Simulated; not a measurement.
# Sn3Pb2S5: a closer look at a trial structure, part 2 of 3

This session takes a relaxed cell of Sn3Pb2S5 and sets out to compute bands, density of states and charges, tighten the relaxation, compute its phonons and get its elastic tensor.

DFT PBE, scalar-relativistic, plane waves, PAW.

## 4. Relaxing to 0.001 eV/Å, on the response runs' mesh and smearing

Input file input.yaml:

```yaml
crystal:
  lattice:
    - [-2.0925237828, 2.0925237828, 14.8038270846]
    - [2.0925237828, -2.0925237828, 14.8038270846]
    - [2.0925237828, 2.0925237828, -14.8038270846]
  atoms:
    - { symbol: Sn, position: [0.0, 0.0, 0.0] }
    - { symbol: Sn, position: [0.2014325363, 0.2014325363, 0.0] }
    - { symbol: Sn, position: [0.7985674637, 0.7985674637, 0.0] }
    - { symbol: Pb, position: [0.599968268, 0.599968268, 0.0] }
    - { symbol: Pb, position: [0.400031732, 0.400031732, 0.0] }
    - { symbol: S, position: [0.9009943369, 0.9009943369, 0.0] }
    - { symbol: S, position: [0.5, 0.5, 0.0] }
    - { symbol: S, position: [0.0990056631, 0.0990056631, 0.0] }
    - { symbol: S, position: [0.7031791574, 0.7031791574, 0.0] }
    - { symbol: S, position: [0.2968208426, 0.2968208426, 0.0] }
basis:
  ecutwfc: 420
kpoints:
  mp_grid: { grid: [12, 12, 12] }
hamiltonian:
  xc: pbe
scf:
  occupations: { method: gaussian, width: 0.01 }
output:
  forces: true
  stress: true
  eigenvalues: true
  write_density: true
  write_potential: true
  elf: true
  volumetric_format: npy
relax:
  adjacent_minimum: "off"
  f_tol: 0.001
  max_steps: 60
  cell: { stress_tol: 0.01 }
```

The run is started by

```console
dft run input.yaml --threads 4 --pin off --max-ram 8192MiB --backend cpu --events-out ev --progress --plain --runs-dir out
```

Log:

```text
Warning: RAYON_NUM_THREADS=4 ignored (pool sized by the plan → 4); use --threads N
basis.fft_grid_basis auto: the FFT boxes are laid along the combinations [[1, -1, 0], [0, 1, 0], [1, 0, 1]] of the cell's own vectors, 5.919, 15.097 and 4.185 Å long. The dense box has 40×108×30 points. Along the cell's own vectors, as sized, it would have 108×108×108, 9.72 times as many. Of the 16 symmetry operations that the crystal satisfies within crystal.symmetry.tolerance (time reversal apart; of a slab, those that keep its plane) the dense box along the cell's own vectors carries 16, and the one as laid loses 14 of those. basis.fft_grid_basis: typed keeps the cell's own vectors: state it where this run's energies or levels are differenced outside the engine with another run's, or held beside a run that keeps those vectors. Those combinations have planes normal to reciprocal vector 3, as the cell's own vectors have. Each planar average written beside output.write_density, output.write_potential has a row for each plane of the box: 30. The volumetric files lie along those combinations, not along the cell's own vectors: a cube or XSF file states them, and fields.json those of NumPy files.
Engine: dft, x86_64-unknown-linux-gnu
Pseudopotentials: kind: paw
Pseudopotential: Sn, paw, valence charge 14, recommended cutoff 420 eV (normal), Sn.paw
Pseudopotential: Pb, paw, valence charge 14, recommended cutoff 420 eV (normal), Pb.paw
Pseudopotential: S, paw, valence charge 6, recommended cutoff 420 eV (normal), S.paw
Functional definition: PBE
  parameter kappa = 0.804
  parameter beta = 0.06672455060314922
  exchange = pbe_x(kappa = kappa, mu = beta*pi^2/3)
  correlation = pbe_c(beta = beta)
Crystal: 10 atoms, lattice volume = 259.283 Å³
Basis set: ecut = 420 eV, 4989 PW (Γ), FFT grids on a1−a2, a2, a1+a3, exchange–correlation on 80×216×60 points (8 copies of the dense FFT grid, shifted against one another)
Bands: 60, of which v1, the nominal top of the filled ones, is band 50 counted from 1 (49 counted from 0)
Symmetry: 16 space group operations
Space group: I4/mmm (ITA 139), of the structure as read, at distance tolerance 6.4e-5 Å
k-points: 163 of 1728
Non-local potential: Sn, projectors of the file, l = 0: 2, l = 1: 2, l = 2: 2, l = 3: 2
Non-local potential: Pb, projectors of the file, l = 0: 2, l = 1: 2, l = 2: 2, l = 3: 2
Non-local potential: S, projectors of the file, l = 0: 2, l = 1: 2, l = 2: 2
PAW form: soft (Blöchl's): semilocal exchange-correlation on the pseudo side does not see the compensation charge
PAW one-centre angular grid: Sn, 590 points (default); XC on 64 Gauss nodes
PAW one-centre angular grid: Pb, 590 points (default); XC on 64 Gauss nodes
PAW one-centre angular grid: S, 110 points (default); XC on 64 Gauss nodes
Initial density: superposition of atomic densities (neutral atoms: chi_scale 0, normalization atom), corrected by the library's trained network
Initial wavefunctions: pseudopotential atomic-orbital guess
Functional: x = pbe(κ = 0.804, μ = 0.2195149727645171), c = pbe(β = 0.06672455060314922)
SCF iter   1: F=—  HF=-46400.391481 eV  |F-HF|=—  |Δ(HF+E_count)|=         —  Δρ=8.83e-4  dr2=3.81e-3  ethr=1.77e-3  ⟨swp⟩=8.1  Hψ=42384  notcnv=0  defer=11
preconditioner: auto → Resta (q_TF=auto, 2.328 Å⁻¹)  ε∞=3.3  [insulator: Δε(μ)=0.090 eV  Ē_g=15.272 eV  σ=0.010 eV  W_gap=1.00  n_scr=62 (ndim 8)  ℏωp=23.1 eV  f_vac=0.001  D(μ)=0.00/eV (n_scr^D=0)  ε∞_Penn≈3.3]
SCF iter   2: F=—  HF=-46400.387878 eV  |F-HF|=—  |Δ(HF+E_count)|=   3.60e-3  Δρ=5.07e-4  dr2=6.65e-4  ethr=3.81e-6  ⟨swp⟩=2.9  Hψ=20939  notcnv=0  defer=656
SCF iter   3: F=—  HF=-46400.387994 eV  |F-HF|=—  |Δ(HF+E_count)|=   1.16e-4  Δρ=2.44e-4  dr2=1.61e-4  ethr=6.65e-7  ⟨swp⟩=2.8  Hψ=16562  notcnv=0  defer=656
SCF iter   4: F=—  HF=-46400.388074 eV  |F-HF|=—  |Δ(HF+E_count)|=   7.96e-5  Δρ=7.23e-5  dr2=4.63e-5  ethr=1.61e-7  ⟨swp⟩=2.0  Hψ=12393  notcnv=0  defer=656
SCF iter   5: F=—  HF=-46400.387997 eV  |F-HF|=—  |Δ(HF+E_count)|=   7.70e-5  Δρ=2.72e-5  dr2=3.89e-6  ethr=4.63e-8  ⟨swp⟩=2.1  Hψ=11780  notcnv=0  defer=656
SCF iter   6: F=—  HF=-46400.387999 eV  |F-HF|=—  |Δ(HF+E_count)|=   2.35e-6  Δρ=1.03e-5  dr2=3.08e-7  ethr=3.89e-9  ⟨swp⟩=2.0  Hψ=12337  notcnv=0  defer=656
SCF iter   7: F=-46400.387999 eV  HF=-46400.387999 eV  |F-HF|=1.88e-9  |Δ(HF+E_count)|=   4.23e-7  Δρ=2.52e-6  dr2=3.10e-8  ethr=1.00e-10  ⟨swp⟩=15.8  Hψ=79416  notcnv=0
SCF 1 converged in 7 iterations: F = -46400.387999 eV  dr2 = 3.10e-8
relax step   1: F+E_penalty+E_count = -46400.38799931 eV  Δ(F+E_penalty+E_count) = +0.000e0 eV  max|allowed force component| = 6.474e-3 eV/Å  Δτ_max = 0.0000 Å  P = +0.005 GPa  Ω = 259.283 Å³  (7 SCF iters, dr2 threshold 1.00e-7 eV, accepted)
Crystal: 10 atoms, lattice volume = 259.314 Å³
Initial density: handed on by an earlier stage of this run
Initial wavefunctions: those handed on with the density
iter 1 solved again at ethr=5.88e-8 eV; its pass at ethr=3.10e-3 eV (dr2=5.88e-5 eV) is discarded
SCF iter   1: F=—  HF=-46400.388121 eV  |F-HF|=—  |Δ(HF+E_count)|=         —  Δρ=8.50e-5  dr2=6.24e-5  ethr=5.88e-8  ⟨swp⟩=4.1  Hψ=43096  notcnv=0  defer=11
preconditioner: auto → Resta (q_TF=auto, 2.328 Å⁻¹)  ε∞=3.3  [insulator: Δε(μ)=0.087 eV  Ē_g=15.274 eV  σ=0.010 eV  W_gap=1.00  n_scr=62 (ndim 8)  ℏωp=23.1 eV  f_vac=0.001  D(μ)=0.00/eV (n_scr^D=0)  ε∞_Penn≈3.3]
SCF iter   2: F=—  HF=-46400.388172 eV  |F-HF|=—  |Δ(HF+E_count)|=   5.07e-5  Δρ=4.99e-5  dr2=1.09e-5  ethr=5.88e-8  ⟨swp⟩=2.1  Hψ=15397  notcnv=0  defer=1
SCF iter   3: F=—  HF=-46400.388165 eV  |F-HF|=—  |Δ(HF+E_count)|=   6.87e-6  Δρ=2.53e-5  dr2=3.12e-6  ethr=1.09e-8  ⟨swp⟩=2.0  Hψ=11830  notcnv=0
SCF iter   4: F=—  HF=-46400.388036 eV  |F-HF|=—  |Δ(HF+E_count)|=   1.30e-4  Δρ=6.98e-6  dr2=2.16e-7  ethr=3.12e-9  ⟨swp⟩=2.4  Hψ=13241  notcnv=0
SCF iter   5: F=—  HF=-46400.388036 eV  |F-HF|=—  |Δ(HF+E_count)|=   3.97e-8  Δρ=1.91e-6  dr2=9.26e-9  ethr=2.16e-10  ⟨swp⟩=2.3  Hψ=16703  notcnv=0
SCF iter   6: F=-46400.388036 eV  HF=-46400.388036 eV  |F-HF|=9.68e-10  |Δ(HF+E_count)|=   8.49e-9  Δρ=6.60e-7  dr2=1.30e-9  ethr=2.62e-12  ⟨swp⟩=13.4  Hψ=67990  notcnv=0
SCF 2 converged in 6 iterations: F = -46400.388036 eV  dr2 = 1.30e-9
relax step   2: F+E_penalty+E_count = -46400.38803555 eV  Δ(F+E_penalty+E_count) = -3.624e-5 eV  max|allowed force component| = 2.728e-3 eV/Å  Δτ_max = 0.0033 Å  P = -0.002 GPa  Ω = 259.314 Å³  energy of the carried Pulay correction = -3.790e-6 eV  (6 SCF iters, dr2 threshold 2.62e-9 eV, accepted)
Crystal: 10 atoms, lattice volume = 259.304 Å³
iter 1 solved again at ethr=7.33e-9 eV; its pass at ethr=3.10e-3 eV (dr2=7.33e-6 eV) is discarded
SCF iter   1: F=—  HF=-46400.387988 eV  |F-HF|=—  |Δ(HF+E_count)|=         —  Δρ=2.07e-5  dr2=7.69e-6  ethr=7.33e-9  ⟨swp⟩=2.3  Hψ=33623  notcnv=0
SCF iter   2: F=—  HF=-46400.388041 eV  |F-HF|=—  |Δ(HF+E_count)|=   5.27e-5  Δρ=1.36e-5  dr2=1.02e-6  ethr=7.33e-9  ⟨swp⟩=2.1  Hψ=11430  notcnv=0
SCF iter   3: F=—  HF=-46400.388040 eV  |F-HF|=—  |Δ(HF+E_count)|=   9.98e-8  Δρ=7.25e-6  dr2=1.88e-7  ethr=1.02e-9  ⟨swp⟩=2.0  Hψ=11485  notcnv=0
SCF iter   4: F=—  HF=-46400.388040 eV  |F-HF|=—  |Δ(HF+E_count)|=   4.67e-9  Δρ=2.41e-6  dr2=2.51e-8  ethr=1.88e-10  ⟨swp⟩=2.3  Hψ=12649  notcnv=0
SCF iter   5: F=—  HF=-46400.388040 eV  |F-HF|=—  |Δ(HF+E_count)|=  2.76e-10  Δρ=5.37e-7  dr2=8.55e-10  ethr=2.51e-11  ⟨swp⟩=2.7  Hψ=17157  notcnv=0
SCF iter   6: F=-46400.388040 eV  HF=-46400.388040 eV  |F-HF|=7.28e-12  |Δ(HF+E_count)|=  6.84e-10  Δρ=1.87e-7  dr2=1.31e-10  ethr=1.00e-12  ⟨swp⟩=11.7  Hψ=60026  notcnv=0
SCF 3 converged in 6 iterations: F = -46400.388040 eV  dr2 = 1.31e-10
relax step   3: F+E_penalty+E_count = -46400.38804047 eV  Δ(F+E_penalty+E_count) = -4.914e-6 eV  max|allowed force component| = 5.809e-4 eV/Å  Δτ_max = 0.0008 Å  P = +0.000 GPa  Ω = 259.304 Å³  energy of the carried Pulay correction = -2.459e-6 eV  (6 SCF iters, dr2 threshold 4.65e-10 eV, accepted)
Initial wavefunctions: pseudopotential atomic-orbital guess (no wavefunctions were taken with the density)
iter 1 solved again at ethr=1.60e-7 eV; its pass at ethr=3.10e-3 eV (dr2=1.60e-4 eV) is discarded
SCF iter   1: F=—  HF=-46400.388117 eV  |F-HF|=—  |Δ(HF+E_count)|=         —  Δρ=1.67e-6  dr2=4.91e-9  ethr=1.60e-7  ⟨swp⟩=4.2  Hψ=71177  notcnv=0  defer=6
eigensolver tolerance schedule: the retry pair's looser diagonalisation over-reported the residual by 32669.62 of it (diagonalisation noise at an unbounded share of the residual, at the tolerance the schedule requests for it); recorded, not acted on — ethr = c·dr2/N_el stays at c = 1.0e-1
SCF iter   2: F=—  HF=-46400.388043 eV  |F-HF|=—  |Δ(HF+E_count)|=   7.39e-5  Δρ=1.09e-6  dr2=2.53e-9  ethr=4.91e-12  ⟨swp⟩=4.0  Hψ=27264  notcnv=0  defer=2
SCF iter   3: F=—  HF=-46400.388043 eV  |F-HF|=—  |Δ(HF+E_count)|=  9.02e-10  Δρ=6.69e-7  dr2=8.03e-10  ethr=2.53e-12  ⟨swp⟩=2.0  Hψ=13810  notcnv=0  defer=2
SCF iter   4: F=—  HF=-46400.388043 eV  |F-HF|=—  |Δ(HF+E_count)|=  3.13e-10  Δρ=2.99e-7  dr2=1.75e-10  ethr=1.00e-12  ⟨swp⟩=2.0  Hψ=12432  notcnv=0  defer=2
SCF iter   5: F=—  HF=-46400.388043 eV  |F-HF|=—  |Δ(HF+E_count)|=  3.64e-11  Δρ=1.31e-7  dr2=2.70e-11  ethr=1.00e-12  ⟨swp⟩=1.0  Hψ=9759  notcnv=0  defer=2
SCF iter   6: F=—  HF=-46400.388043 eV  |F-HF|=—  |Δ(HF+E_count)|=  2.18e-11  Δρ=4.55e-8  dr2=4.01e-12  ethr=1.00e-12  ⟨swp⟩=1.0  Hψ=9759  notcnv=0  defer=2
SCF iter   7: F=-46400.388043 eV  HF=-46400.388043 eV  |F-HF|=7.28e-12  |Δ(HF+E_count)|=  1.46e-11  Δρ=3.82e-8  dr2=2.67e-12  ethr=1.00e-12  ⟨swp⟩=5.9  Hψ=37370  notcnv=0
the search or the solves at the SCF's close seem to have found levels that the self-consistency loop had missed (the run counts 1). By its estimate they hold under 1e-12 electrons; where the run keeps them, the occupations were computed again with them
SCF 4 converged in 7 iterations: F = -46400.388043 eV  dr2 = 2.67e-12
relax step   4: F+E_penalty+E_count = -46400.38804280 eV  Δ(F+E_penalty+E_count) = -2.337e-6 eV  max|allowed force component| = 5.821e-4 eV/Å  Δτ_max = 0.0000 Å  P = +0.000 GPa  Ω = 259.304 Å³  stress off target by 1.68e-4 GPa  SCF on the basis re-selected at this cell (its energy is not comparable with the rows above)  (7 SCF iters)
basis re-selected at this cell: Δ(F+E_penalty+E_count) = -2.337e-6 eV, ΔP = -0.000 GPa vs the last step (what re-selecting the basis moved, of the pressure what is left beyond the Pulay correction that the steps carried, after the strain that the cell walked since its last selection, with what the two solves' SCF thresholds leave and, on support functions, any second-order correction that the steps lacked; it is no measure of the basis error at this ecutwfc). This SCF's stress stands 1.68e-4 GPa from its target on what of the cell is left free (relax.cell.stress_tol is 1.00e-2 GPa) and its largest allowed force component is 5.82e-4 eV/Å (relax.f_tol is 1.00e-3 eV/Å): within both
SCF converged after 7 iterations
Free energy (F): -46400.388043 eV
Harris-Foulkes:  -46400.388043 eV  (|F-HF|=7.28e-12)
Internal energy: -46400.388043 eV  (E = F + TS)
E sigma→0 (E₀):  -46400.388043 eV
Fermi energy:    8.406852 eV
--- Per-component energies (eV) ---
  E_band       = -454.205321
  E_kinetic    = 1656.635786
  E_local      = -5753.944488  (includes V_loc(G=0)·N_el)
  E_nonlocal   = 743.504211
  E_hartree    = 2810.379333
  E_xc         = -2077.111795
  E_vxc        = -991.077173  (∫ρ·V_xc dr)
  E_paw        = -36203.443802  (= ΣΔE_a)
  E_vpaw       = -1730.082355  (= ΣTr[D̂ρ^β])
  E_aug_tail   = 0.000108  (compensation charges beyond the density's cutoff)
  E_ewald      = -7576.407397
  E_smearing   = -0.000000  (= −TS)
  E_closure    = -0.000000  (closes the sum)
  Σ components = -46400.388043   (vs F -46400.388043, Δ=0.00e0)
--- Forces (eV/Å), atoms counted from 1 ---
  atom   1  Sn    -0.00000000     0.00000000    -0.00000000
  atom   2  Sn     0.00000000     0.00000000     0.00020126
  atom   3  Sn     0.00000000    -0.00000000    -0.00020126
  atom   4  Pb    -0.00000000     0.00000000    -0.00036564
  atom   5  Pb    -0.00000000     0.00000000     0.00036564
  atom   6  S     -0.00000000    -0.00000000     0.00003819
  atom   7  S     -0.00000000    -0.00000000    -0.00000000
  atom   8  S     -0.00000000     0.00000000    -0.00003819
  atom   9  S      0.00000000     0.00000000     0.00058214
  atom  10  S     -0.00000000    -0.00000000    -0.00058214
  max |Σ_I F_I| component: 1.22e-19 eV/Å
--- Stress (GPa, compression-positive) ---
        0.000055       0.000000       0.000000
        0.000000       0.000055       0.000000
        0.000000       0.000000       0.000168
  P = ⅓ Tr σ = 0.0001 GPa (0.001 kbar)
--- Band table (eV; the first three rows and the last of 163) ---
  k-point 0: bands = ["-13.4818", "-13.4817", "-13.4770", "-13.4652", "-13.4652", "-13.4636", "-13.4627", "-13.4580", "-13.4528", "-13.4528", "-13.4073", "-13.3999", "-13.3886", "-13.3883", "-13.3883", "-8.9302", "-8.9197", "-8.8777", "-8.8777", "-8.8420", "-8.8420", "-8.8416", "-8.8416", "-8.8358", "-8.8358", "-5.4979", "-5.1335", "-5.0549", "-4.2665", "-4.2053", "0.9292", "0.9845", "1.7120", "2.1197", "2.8403", "3.7421", "3.7923", "4.5672", "4.5672", "4.6590", "4.6590", "5.2727", "5.2727", "5.3777", "5.3777", "5.8030", "5.8030", "5.8238", "6.9596", "7.0154", "9.7197", "10.1988", "11.5937", "11.7917", "12.3952", "12.3952", "12.6467", "12.7119", "12.8249", "12.8249"]
  k-point 1: bands = ["-13.4801", "-13.4801", "-13.4756", "-13.4656", "-13.4651", "-13.4649", "-13.4623", "-13.4585", "-13.4536", "-13.4529", "-13.4057", "-13.3988", "-13.3897", "-13.3886", "-13.3886", "-8.9248", "-8.9141", "-8.8729", "-8.8729", "-8.8432", "-8.8429", "-8.8427", "-8.8425", "-8.8401", "-8.8400", "-5.4249", "-5.0735", "-4.9925", "-4.2489", "-4.1839", "0.6988", "0.7664", "1.5066", "1.8771", "2.5642", "3.6968", "3.7632", "4.4122", "4.5065", "5.1403", "5.1479", "5.2295", "5.2515", "5.6423", "5.6997", "5.7064", "5.7362", "6.2663", "7.0964", "7.1186", "9.6328", "10.0255", "11.5211", "11.7317", "11.7510", "11.8874", "11.9188", "12.0478", "12.1477", "12.2810"]
  k-point 2: bands = ["-13.4769", "-13.4754", "-13.4717", "-13.4686", "-13.4665", "-13.4651", "-13.4619", "-13.4591", "-13.4555", "-13.4531", "-13.4013", "-13.3962", "-13.3929", "-13.3894", "-13.3893", "-8.9119", "-8.9011", "-8.8597", "-8.8597", "-8.8544", "-8.8540", "-8.8461", "-8.8456", "-8.8453", "-8.8449", "-5.2126", "-4.9024", "-4.8119", "-4.2046", "-4.1288", "0.2603", "0.3753", "1.1583", "1.4327", "2.0446", "3.8546", "3.9354", "4.0306", "4.1279", "4.8266", "4.9309", "5.4477", "5.4509", "6.0713", "6.0848", "6.3966", "6.4245", "6.9925", "7.4363", "7.6627", "9.3957", "9.4767", "10.1217", "10.4398", "10.4435", "10.6691", "10.7566", "11.8706", "12.0477", "12.1363"]
  k-point 162: bands = ["-13.4818", "-13.4817", "-13.4770", "-13.4652", "-13.4652", "-13.4636", "-13.4626", "-13.4580", "-13.4528", "-13.4528", "-13.4073", "-13.3999", "-13.3886", "-13.3883", "-13.3883", "-8.9299", "-8.9200", "-8.8777", "-8.8777", "-8.8420", "-8.8420", "-8.8416", "-8.8416", "-8.8358", "-8.8358", "-5.4047", "-5.3830", "-4.7338", "-4.5742", "-4.0626", "0.8358", "1.0919", "1.7406", "2.5027", "2.6036", "2.7671", "4.4999", "4.4999", "4.8472", "4.8472", "4.9970", "4.9970", "5.2414", "5.6570", "5.6570", "5.6786", "5.6786", "5.7628", "6.4255", "6.4645", "10.7800", "11.1538", "11.4593", "11.5138", "11.5312", "11.9893", "12.3702", "12.4595", "12.4595", "12.6836"]
--- Relaxed structure (3 steps of the walk, 3 accepted, 1 SCFs on fresh bases) ---
  F+E_penalty+E_count = -46400.38804280 eV   max|allowed force component| = 5.821e-4 eV/Å   (the final SCF, on the basis selected at the relaxed cell)
  cell:  # Å, volume = 259.3036 Å³
    - [-2.0923507285533667, 2.0923507285533667, 14.80742465501083]
    - [2.0923507285533667, -2.0923507285533667, 14.80742465501083]
    - [2.0923507285533667, 2.0923507285533667, -14.80742465501083]
  atoms:
    - { symbol: Sn, position: [-6.22522703991432e-21, -6.2252270399143215e-21, -1.2858666607037505e-36] }
    - { symbol: Sn, position: [0.20139508690647923, 0.20139508690647923, 2.0334274196769554e-36] }
    - { symbol: Sn, position: [0.7986049130935206, 0.7986049130935206, 1.4453390077813379e-36] }
    - { symbol: Pb, position: [0.599904414464267, 0.599904414464267, 1.3702418656098623e-36] }
    - { symbol: Pb, position: [0.40009558553573304, 0.40009558553573304, -4.36244321064626e-37] }
    - { symbol: S, position: [0.9010926886203077, 0.9010926886203077, 6.09858001990383e-37] }
    - { symbol: S, position: [0.4999999999999999, 0.4999999999999999, -7.57636142683335e-37] }
    - { symbol: S, position: [0.09890731137969207, 0.09890731137969207, -5.522047085145445e-37] }
    - { symbol: S, position: [0.7031443000306998, 0.7031443000306998, 1.322018224191862e-36] }
    - { symbol: S, position: [0.29685569996930006, 0.29685569996930006, 1.0051419758995955e-36] }
```

Run time: 3.5 min. Hardware: 4 threads of Intel Xeon at 2.70GHz, shared host; peak memory 2 GiB.

Step by step:

| step | E - E(step 1) (eV/cell) | largest force component (eV/Å) | pressure (GPa) | volume (Å³) |
| --- | --- | --- | --- | --- |
| 1 | 0.0000 | 0.0065 | 0.00 | 259.28 |
| 2 | 0.0000 | 0.0027 | 0.00 | 259.31 |
| 3 | 0.0000 | 0.0006 | 0.00 | 259.30 |
| 4 | 0.0000 | 0.0006 | 0.00 | 259.30 |

Step 1 is the start. Step 4 repeats the geometry before it on a plane-wave basis chosen anew for that cell, so its energy need not be comparable with the rows above.

Lengths and angles in the start's conventional setting:

|  | before | after | change |
| --- | --- | --- | --- |
| a (Å) | 4.185 | 4.185 | 0.0 % |
| b (Å) | 4.185 | 4.185 | 0.0 % |
| c (Å) | 29.608 | 29.615 | 0.0 % |
| volume (Å³/atom) | 25.93 | 25.93 | 0.0 % |
| shortest distance (Å) | 2.824 | 2.827 | +0.1 % |
| space group (0.01 Å) | I4/mmm | I4/mmm | same |

The run keeps the 16 symmetry operations of the start, so it could not have lowered the symmetry.

Axes a, b and c in the maps are those of this run's conventional cell (a, b, c = 4.185, 4.185, 29.615 Å).

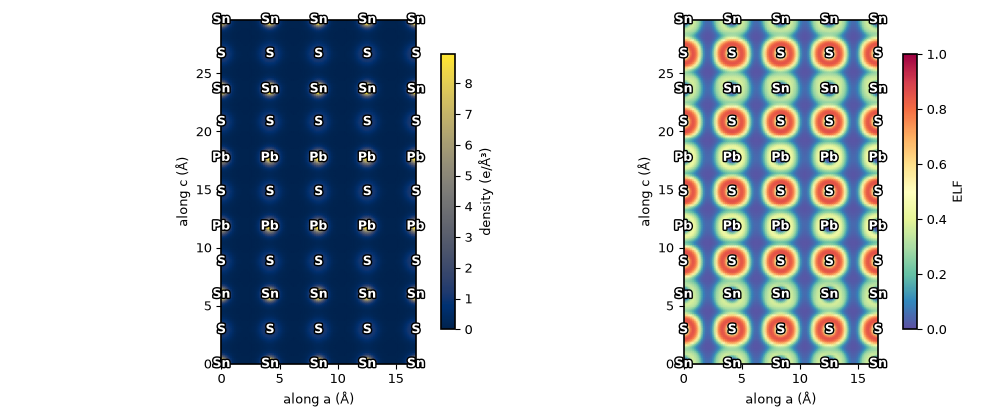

Density (left) and ELF (right) in a lattice plane of the grid's cell (edges 4.18 and 29.61 Å, at 0.000 of the third edge), which holds Sn and Pb and S. Only atoms in the plane are labelled; the density scale stops at 8.95 e/Å³. Both are smooth fields of the valence electrons: close to the nuclei they are not physical.

Maxima of ELF outside the ion cores: 0.87 in the shell around S, 0.8 Å from S.

(Part 2 of 3 ends here.)
